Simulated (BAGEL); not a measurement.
# RI-MP2/cc-pVDZ (density fitting with qzvpp-jkfit) run of CH4FGaO (SMILES C[O][GaH][F])

Aim: the energy change on altering one bond length of CH4FGaO at RI-MP2/cc-pVDZ (density fitting with qzvpp-jkfit), from 2 runs. 

The calculation is run with BAGEL 1.2.2.

2 further runs of the same task are left out: 1 that didn't finish, 1 set aside as unsound or not needed.

## Step 1: Starting point

The species is CH4FGaO (8 atoms), meant as a singlet with charge 0. As SMILES, `C[O][GaH][F]`. Geometry: a GFN2-xTB relaxation, a rough one for these elements and not checked as a minimum. This is one conformer, not always the lowest.

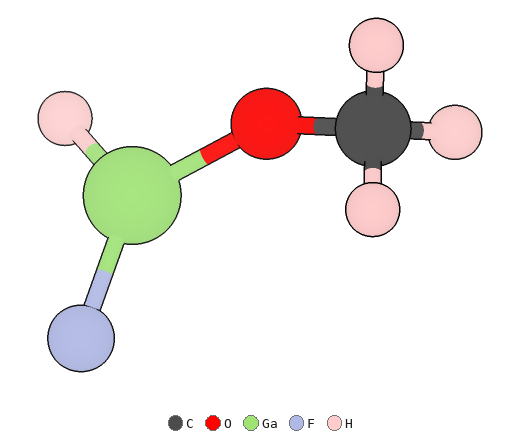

Viewed from a chosen angle; carbon dark grey, oxygen red, gallium green, fluorine light blue, hydrogen pink.

## Step 2: A single-point energy at RI-MP2/cc-pVDZ (density fitting with qzvpp-jkfit)

Input file job.json:

```json
{ "bagel" : [

{
  "title" : "molecule",
  "basis" : "cc-pvdz.json",
  "df_basis" : "qzvpp-jkfit",
  "angstrom" : true,
  "geometry" : [
    { "atom" : "C", "xyz" : [       0.436300,       1.274010,       0.043120 ] },
    { "atom" : "O", "xyz" : [       0.179900,      -0.061870,       0.440100 ] },
    { "atom" : "Ga", "xyz" : [      -0.507920,      -1.583530,       0.023000 ] },
    { "atom" : "F", "xyz" : [      -1.318860,      -1.930610,      -1.485440 ] },
    { "atom" : "H", "xyz" : [       1.510130,       1.460760,       0.121260 ] },
    { "atom" : "H", "xyz" : [       0.116490,       1.461310,      -0.985240 ] },
    { "atom" : "H", "xyz" : [      -0.100060,       1.951840,       0.711520 ] },
    { "atom" : "H", "xyz" : [      -0.315970,      -2.571910,       1.131680 ] }
  ]
},

{
  "title" : "hf"
},

{
  "title" : "mp2",
  "ncore" : 12
}

]}
```

The basis set cc-pVDZ is read from a file made from the Basis Set Exchange's data (not shown).

Run with:

```sh
$ BAGEL_NUM_THREADS=1 BAGEL job.json > job.out
```

What it wrote:

```text
* using 1 threads per process

  ===============================================================
  ===============================================================

  *** Geometry ***

  { "atom" : "C", "xyz" : [      0.824488,      2.407530,      0.081485 ] },
  { "atom" : "O", "xyz" : [      0.339962,     -0.116917,      0.831668 ] },
  { "atom" : "Ga", "xyz" : [     -0.959830,     -2.992438,      0.043464 ] },
  { "atom" : "F", "xyz" : [     -2.492284,     -3.648324,     -2.807075 ] },
  { "atom" : "H", "xyz" : [      2.853732,      2.760436,      0.229148 ] },
  { "atom" : "H", "xyz" : [      0.220134,      2.761476,     -1.861834 ] },
  { "atom" : "H", "xyz" : [     -0.189086,      3.688443,      1.344578 ] },
  { "atom" : "H", "xyz" : [     -0.597097,     -4.860206,      2.138565 ] },

  Number of auxiliary basis functions:      567

  Since a DF basis is specified, we compute 2- and 3-index integrals:
    o Being stored without compression. Storage requirement is 0.036 GB

  Number of basis functions:       89
  Number of electrons      :       58

    * METHOD: MOLECULE                             0.36

  *** RHF ***

  === Nuclear Repulsion ===
   279.4440767663

      * DIIS with orbital gradients will be used.

  === RHF iteration (cc-pvdz.json) ===
      0      -2137.46572773          0.01708374           0.13
      1      -2137.63347248          0.01324623           0.13
      2      -2137.76636928          0.00124216           0.13
      3      -2137.76795379          0.00039559           0.13
      4      -2137.76807490          0.00011503           0.13
      5      -2137.76808775          0.00002879           0.13
      6      -2137.76808869          0.00001158           0.13
      7      -2137.76808891          0.00000356           0.13
      8      -2137.76808893          0.00000160           0.13
      9      -2137.76808893          0.00000047           0.13
     10      -2137.76808893          0.00000022           0.13
     11      -2137.76808893          0.00000009           0.13
     12      -2137.76808893          0.00000003           0.13
     13      -2137.76808893          0.00000001           0.13
     14      -2137.76808893          0.00000001           0.13
    * SCF iteration converged.

    * Permanent dipole moment:
           (   -0.279415,    -0.375330,    -0.333389) a.u.

    * METHOD: HF                                   2.20

  *** RHF ***

  === Nuclear Repulsion ===
   279.4440767663

      * DIIS with orbital gradients will be used.

  === RHF iteration (cc-pvdz.json) ===
      0      -2137.76808893          0.00000000           0.13
    * SCF iteration converged.

    * Permanent dipole moment:
           (   -0.279415,    -0.375330,    -0.333389) a.u.

  === DF-MP2 calculation ===

    * freezing 12 orbitals
    * 3-index integral transformation done
    * assembly done

      MP2 correlation energy:   -0.6009654589      0.08

      MP2 total energy:       -2138.3690543935

    * METHOD: MP2                                  0.36

  ===============================================================
```

Wall time 3.3 s (1 thread of Arm Neoverse V2, shared host); peak memory 0.15 GiB.

## Step 3: The distorted shape

Input file job.json:

```json
{ "bagel" : [

{
  "title" : "molecule",
  "basis" : "cc-pvdz.json",
  "df_basis" : "qzvpp-jkfit",
  "angstrom" : true,
  "geometry" : [
    { "atom" : "C", "xyz" : [       0.532231,       1.217827,       0.351591 ] },
    { "atom" : "O", "xyz" : [       0.275831,      -0.118053,       0.748571 ] },
    { "atom" : "Ga", "xyz" : [      -0.411989,      -1.639713,       0.331471 ] },
    { "atom" : "F", "xyz" : [      -1.222929,      -1.986793,      -1.176969 ] },
    { "atom" : "H", "xyz" : [       1.606061,       1.404577,       0.429731 ] },
    { "atom" : "H", "xyz" : [       0.116490,       1.461310,      -0.985240 ] },
    { "atom" : "H", "xyz" : [      -0.004129,       1.895657,       1.019991 ] },
    { "atom" : "H", "xyz" : [      -0.220039,      -2.628093,       1.440151 ] }
  ]
},

{ "title" : "hf" },

{ "title" : "mp2", "ncore" : 12 }

]}
```

The basis set cc-pVDZ is read from a file made from the Basis Set Exchange's data (not shown).

Run with:

```sh
$ BAGEL_NUM_THREADS=1 BAGEL job.json > job.out
```

What it wrote:

```text
* using 1 threads per process

  ===============================================================
  ===============================================================

  *** Geometry ***

  { "atom" : "C", "xyz" : [      1.005771,      2.301359,      0.664411 ] },
  { "atom" : "O", "xyz" : [      0.521245,     -0.223088,      1.414594 ] },
  { "atom" : "Ga", "xyz" : [     -0.778546,     -3.098608,      0.626389 ] },
  { "atom" : "F", "xyz" : [     -2.311001,     -3.754495,     -2.224149 ] },
  { "atom" : "H", "xyz" : [      3.035015,      2.654266,      0.812074 ] },
  { "atom" : "H", "xyz" : [      0.220134,      2.761476,     -1.861834 ] },
  { "atom" : "H", "xyz" : [     -0.007803,      3.582273,      1.927504 ] },
  { "atom" : "H", "xyz" : [     -0.415813,     -4.966376,      2.721491 ] },

  Number of auxiliary basis functions:      567

  Since a DF basis is specified, we compute 2- and 3-index integrals:
    o Being stored without compression. Storage requirement is 0.036 GB

  Number of basis functions:       89
  Number of electrons      :       58

    * METHOD: MOLECULE                             0.35

  *** RHF ***

  === Nuclear Repulsion ===
   278.2564600907

      * DIIS with orbital gradients will be used.

  === RHF iteration (cc-pvdz.json) ===
      0      -2137.42310637          0.01694836           0.13
      1      -2137.58728028          0.01345635           0.13
      2      -2137.72635597          0.00124247           0.13
      3      -2137.72802839          0.00040576           0.13
      4      -2137.72817547          0.00012111           0.13
      5      -2137.72819044          0.00002586           0.13
      6      -2137.72819144          0.00001157           0.13
      7      -2137.72819164          0.00000398           0.13
      8      -2137.72819167          0.00000166           0.13
      9      -2137.72819167          0.00000054           0.13
     10      -2137.72819167          0.00000027           0.13
     11      -2137.72819167          0.00000011           0.13
     12      -2137.72819167          0.00000003           0.13
     13      -2137.72819167          0.00000001           0.13
     14      -2137.72819167          0.00000001           0.13
    * SCF iteration converged.

    * Permanent dipole moment:
           (   -0.313184,    -0.274546,    -0.512848) a.u.

    * METHOD: HF                                   2.20

  *** RHF ***

  === Nuclear Repulsion ===
   278.2564600907

      * DIIS with orbital gradients will be used.

  === RHF iteration (cc-pvdz.json) ===
      0      -2137.72819167          0.00000000           0.13
    * SCF iteration converged.

    * Permanent dipole moment:
           (   -0.313184,    -0.274546,    -0.512848) a.u.

  === DF-MP2 calculation ===

    * freezing 12 orbitals
    * 3-index integral transformation done
    * assembly done

      MP2 correlation energy:   -0.6058547094      0.08

      MP2 total energy:       -2138.3340463796

    * METHOD: MP2                                  0.35

  ===============================================================
```

It took 3.3 s on 1 thread of Arm Neoverse V2, shared host; peak memory 0.15 GiB.

## Step 4: Outcome

At RI-MP2/cc-pVDZ (density fitting with qzvpp-jkfit), 12 core orbitals frozen:

| quantity | value |
| --- | --- |
| first shape: total energy | -2138.36905 Eh |
| first shape: correlation energy (12 core orbitals frozen) | -601.0 mEh |
| distorted shape: total energy | -2138.33405 Eh |
| distorted shape: correlation energy (12 core orbitals frozen) | -605.9 mEh |
| energy change with the C1–H6 bond stretched from 1.093 to 1.421 Å | 0.953 eV |

With the C1–H6 bond stretched from 1.093 to 1.421 Å the energy rises by 0.95 eV (22.0 kcal/mol). The first shape isn't relaxed at this level, so the change isn't measured from a minimum.
